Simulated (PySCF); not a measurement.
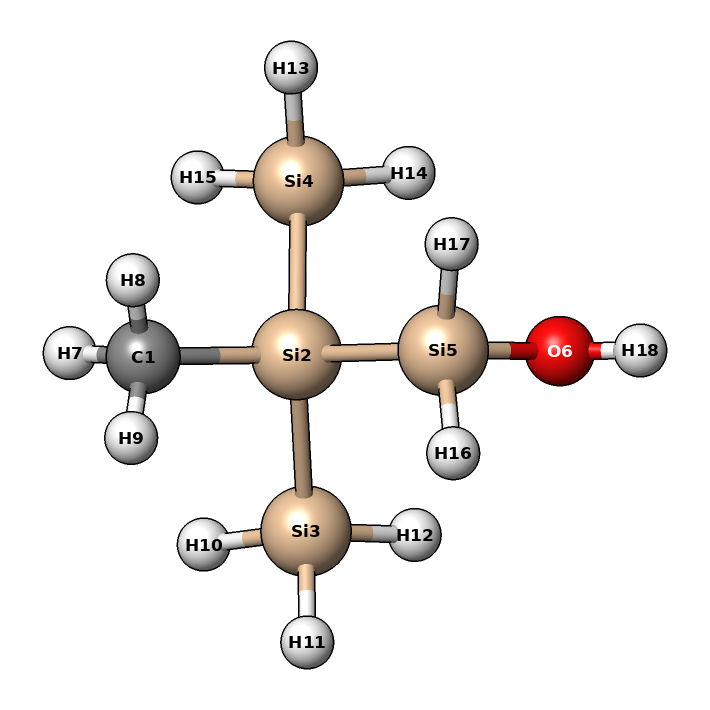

Every bond is drawn as one stick. The geometry was computed by an optimisation with GFN2-xTB. No frequency run is at hand to confirm it as a minimum. Level of theory: PBE0/pcSseg-1 (PySCF 2.14.0).

List the Mayer bond orders of C1–Si2, Si2–Si3, Si2–Si4, Si2–Si5, Si5–O6 (bonds between heavy atoms, one of each equivalent set). Atoms whose distances differ by more than 0.02 Å in this geometry are listed apart.

| bond | Mayer order | length (Å) |
| --- | --- | --- |
| C1–Si2 | 0.91 | 1.923 |
| Si2–Si3 | 0.90 | 2.346 |
| Si2–Si4 | 0.90 | 2.345 |
| Si2–Si5 | 0.87 | 2.322 |
| Si5–O6 | 1.00 | 1.635 |

The geometry is semi-empirical. Around Si such bond lengths and angles can be off by a tenth of an ångström or more and by several degrees, and values that hang on the shape move with them.

Timing: the PBE0/pcSseg-1 NMR shielding run behind this (18 atoms in its input) took 32 s of wall time on one thread of Arm Neoverse V1, with a peak memory of 0.88 GiB. The host was shared with other jobs.
